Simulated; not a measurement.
**CH6FSi2 (SMILES C1[SiH2][F+][SiH2]1) (charge +1): density, localisation and related maps**

```yaml
atoms:
  - { symbol: C, position_ang: [-0.6339, -0.9756, -0.2183] }
  - { symbol: F, position_ang: [1.6550, -0.2869, 0.6006] }
  - { symbol: Si, position_ang: [0.1494, -0.8599, 1.4838] }
  - { symbol: Si, position_ang: [0.9250, -0.3863, -1.0823] }
  - { symbol: H, position_ang: [-1.4943, -0.3009, -0.3538] }
  - { symbol: H, position_ang: [-0.9316, -1.9992, -0.4972] }
  - { symbol: H, position_ang: [-0.1981, 0.2851, 2.3425] }
  - { symbol: H, position_ang: [0.5919, -2.1012, 2.1413] }
  - { symbol: H, position_ang: [0.9816, 1.0054, -1.5608] }
  - { symbol: H, position_ang: [1.7719, -1.3807, -1.7628] }
```

Geometry: B3LYP-D3(BJ)/def2-SVP.

All numbers below come from isolated molecule in a Gaussian basis; Kohn-Sham density functional theory, functional PBE0.

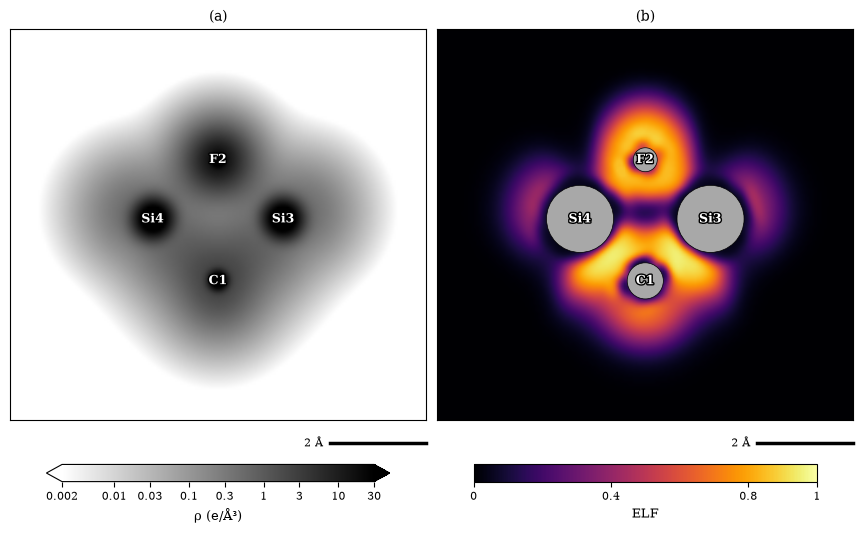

Figure 1. (a) electron density; (b) ELF on the plane of atoms C1, Si4 and F2. Grey discs cover the atomic cores in the ELF map.

Question: Interpret the plot.

Answer: Atoms in the plane: C, F and Si.
Si–F (1.84 Å): ρ at the midpoint is about 0.64 e/Å³; the ELF peaks at about 0.85 in the valence shell of F, 0.6 Å from its nucleus, and is about 0.50 at the midpoint.
C–Si (1.88 Å): ρ at the midpoint is about 0.95 e/Å³; the ELF peaks at about 0.95 between the atoms: localised, covalent bonding.
The ELF also peaks beside F2, away from the bonds: lone-pair regions.

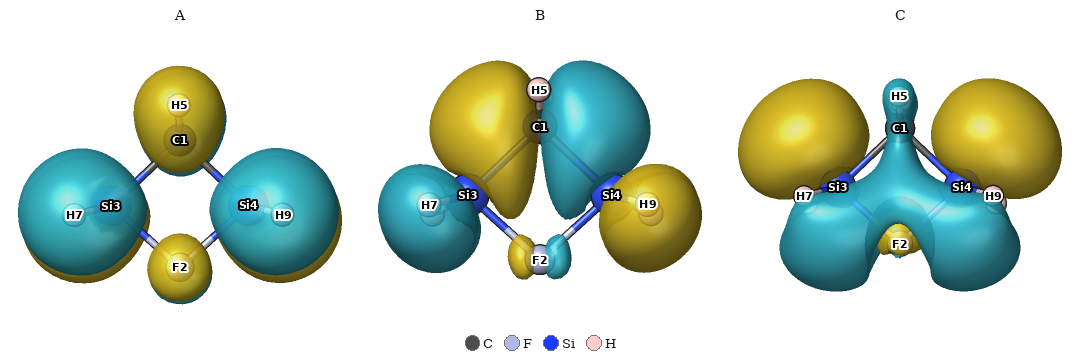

Figure 2. Three frontier orbitals at ±0.06 Å⁻³ᐟ² (yellow and cyan are the two phases), in no order.

Question: Order the three orbitals by energy and name them.

Answer: A is the HOMO−1 (−15.09 eV). Its weight (Hirshfeld) is mainly on Si4 (about 15 %), Si3 (about 15 %), H7 (about 10 %), H8 (about 10 %), H10 (about 10 %) and H9 (about 10 %). B is the HOMO (−14.45 eV). By Hirshfeld shares it lies mainly on C1 (about 40 %), Si3 (about 20 %) and Si4 (about 20 %). C is the LUMO (−6.80 eV). By Hirshfeld shares it lies mainly on Si4 (about 35 %), Si3 (about 35 %), F2 (about 5 %) and C1 (about 5 %).

Question: What is the HOMO–LUMO gap?

Answer: 7.65 eV between the orbital energies.

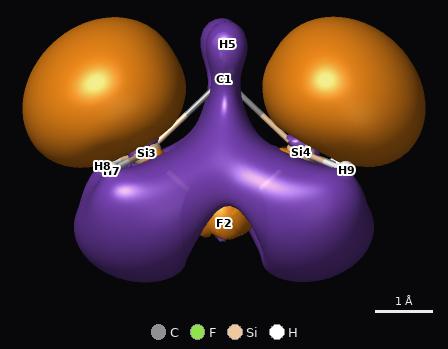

Figure 3. The LUMO at ±0.06 Å⁻³ᐟ² (orange and purple are the two phases), seen at a tilt.

Question: What is the character of this orbital?

Answer: By Hirshfeld shares it lies mainly on Si4 (about 35 %), Si3 (about 35 %), F2 (about 5 %) and C1 (about 5 %). Its energy is −6.80 eV.

The run behind this (10 atoms in its input) took 6.9 s of wall time on 2 threads of Arm Neoverse V2. Launch command: `dft run input.yaml --threads 2 --pin off --max-ram 4350MiB --events-out events.jsonl --progress --plain --runs-dir runs`. The host was shared, and the program was a development build.
